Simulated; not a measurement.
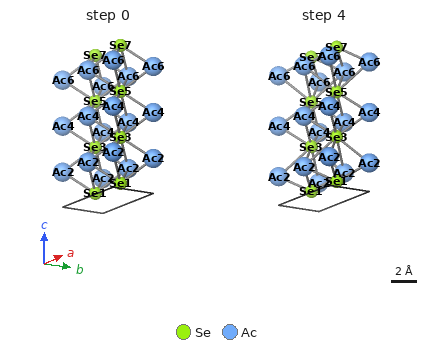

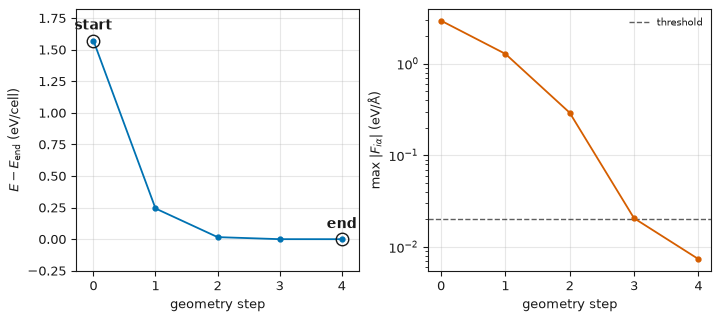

First and last geometry of a relaxation of a slab of composition Ac3Se4 (cut from the Pm-3m phase), with the history of the run. Style: ball-and-stick. Shown: the 2 × 1 repeat of the cell, outlined in the plane, without the vacuum, from a free direction.

The slab is the (1 0 0) face of AcSe.

All numbers below come from DFT PBE, scalar-relativistic, plane waves, PAW.

Input
```yaml
crystal:
  lattice:
    - [3.8462791477, 0.0, 0.0]
    - [0.0, 3.8462791477, 0.0]
    - [0.0, 0.0, 26.5388374431]
  atoms:
    - { symbol: Se, position: [0.5, 0.5, 0.2826046927] }
    - { symbol: Ac, position: [0.0, 0.0, 0.3550697951] }
    - { symbol: Se, position: [0.5, 0.5, 0.4275348976] }
    - { symbol: Ac, position: [0.0, 0.0, 0.5] }
    - { symbol: Se, position: [0.5, 0.5, 0.5724651024] }
    - { symbol: Ac, position: [0.0, 0.0, 0.6449302049] }
    - { symbol: Se, position: [0.5, 0.5, 0.7173953073] }
basis:
  ecutwfc: 600
  ecutrho_ratio: 5
kpoints:
  mp_grid: { grid: [9, 9, 1] }
hamiltonian:
  xc: pbe
scf:
  occupations: { method: gaussian, width: 0.1 }
output:
  forces: true
  eigenvalues: true
  write_density: true
  write_potential: true
  elf: true
  volumetric_format: npy
relax:
  adjacent_minimum: "off"
  f_tol: 0.02
  max_steps: 60
efield:
  axis: 3
  dipole_correction: true
  ramp_width: 0.04
```

Command:
```bash
dft run input.yaml --threads 2 --pin off --max-ram 4096MiB --backend cpu --events-out ev --progress --plain --runs-dir out
```

### Read the history and describe the run.

It converged. The largest moves relative to the structure's centre, 0.37 Å, are those of Ac2 and Ac6. Ac2 goes along the normal (−c). Largest moves by element: Ac 0.37 Å, Se 0.16 Å. The cell stays as it was. Near-neighbour distances that change, for instance: Ac6–Se7 3.331 → 3.056 Å, Ac2–Se3 3.331 → 3.593 Å, Ac4–Se5 3.331 → 3.301 Å. Bond angles that change, for instance: Ac2–Se1–Ac2 109.5° → 125.8°, Ac2–Se1–Ac2 70.5° → 78.0°. Over 4 geometry steps the energy falls by 1.573 eV per cell of the calculation. Largest force component: 2.9 eV/Å at the start, 0.0074 eV/Å at the end.

Limits of the set-up: the cell has an odd number of electrons but was run without spin polarisation.

The PBE relaxation behind this (7 atoms in its input) took 8.2 min of wall time on 2 threads of Arm Neoverse N1, with a peak memory of 1.8 GiB. The host was shared with other jobs. The program was a development build.
